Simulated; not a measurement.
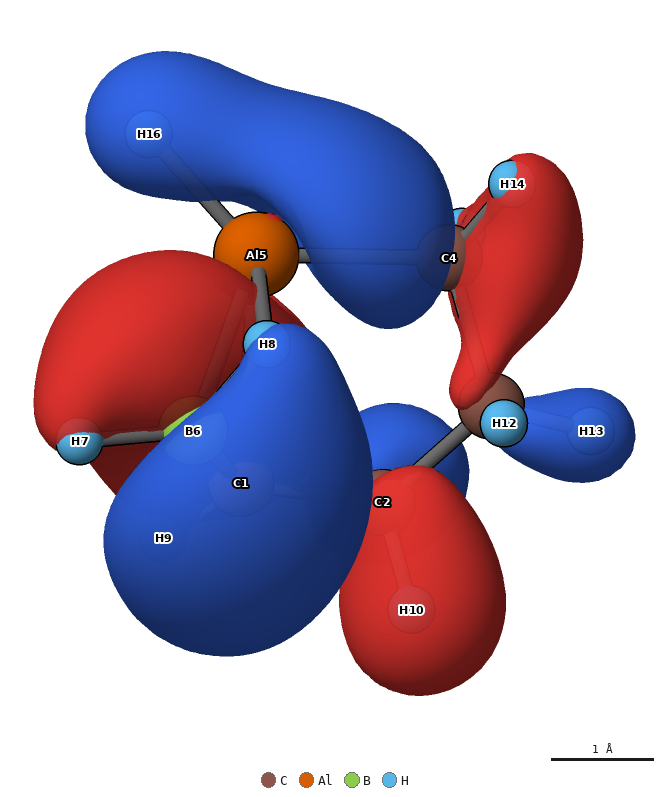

Figure 1: C4H10AlB. The HOMO at ±0.06 Å⁻³ᐟ² (red and blue are the two phases), seen at an oblique angle.

Geometry: PBE-D3(BJ)/def2-SVP.

Method: isolated molecule in a Gaussian basis; Kohn-Sham density functional theory, functional PBE0.

Input

```
crystal:
  periodic: [false, false, false]
  atoms:
    - {symbol: C, position_ang: [-0.613679, 0.414554, 1.140230]}
    - {symbol: C, position_ang: [0.411790, 0.357541, 0.006148]}
    - {symbol: C, position_ang: [-0.158710, 0.028049, -1.379184]}
    - {symbol: C, position_ang: [-0.880854, -1.333769, -1.340051]}
    - {symbol: Al, position_ang: [-1.909648, -1.262121, 0.335733]}
    - {symbol: B, position_ang: [-2.060830, 0.728161, 1.165546]}
    - {symbol: H, position_ang: [-2.727369, 0.962635, 2.151669]}
    - {symbol: H, position_ang: [-2.749508, 0.482307, 0.116749]}
    - {symbol: H, position_ang: [-0.127970, 0.430020, 2.135031]}
    - {symbol: H, position_ang: [0.926720, 1.345489, -0.009537]}
    - {symbol: H, position_ang: [1.212134, -0.378322, 0.250737]}
    - {symbol: H, position_ang: [-0.874554, 0.825763, -1.677551]}
    - {symbol: H, position_ang: [0.657938, 0.050033, -2.133455]}
    - {symbol: H, position_ang: [-1.499406, -1.522058, -2.242760]}
    - {symbol: H, position_ang: [-0.140414, -2.164832, -1.297995]}
    - {symbol: H, position_ang: [-2.918645, -2.308197, 0.999192]}
basis:
  gaussian:
    orbitals: def2-SVPD
hamiltonian:
  xc: {name: PBE0}
output: {forces: true, orbitals: {seedname: orbitals}}
```

Run with:

```sh
dft run input.yaml --threads 4 --pin off --max-ram 7830MiB --events-out events.jsonl --progress --plain --runs-dir runs
```

Where does this orbital lie, and at what energy?

By Hirshfeld shares it lies mainly on C1 (about 30 %), B6 (about 25 %), Al5 (about 15 %) and C4 (about 5 %). Its energy is −7.08 eV.

The run behind this (16 atoms in its input) took 5.4 s on 4 threads of Arm Neoverse V1. The host was shared with other jobs. The program was a development build.
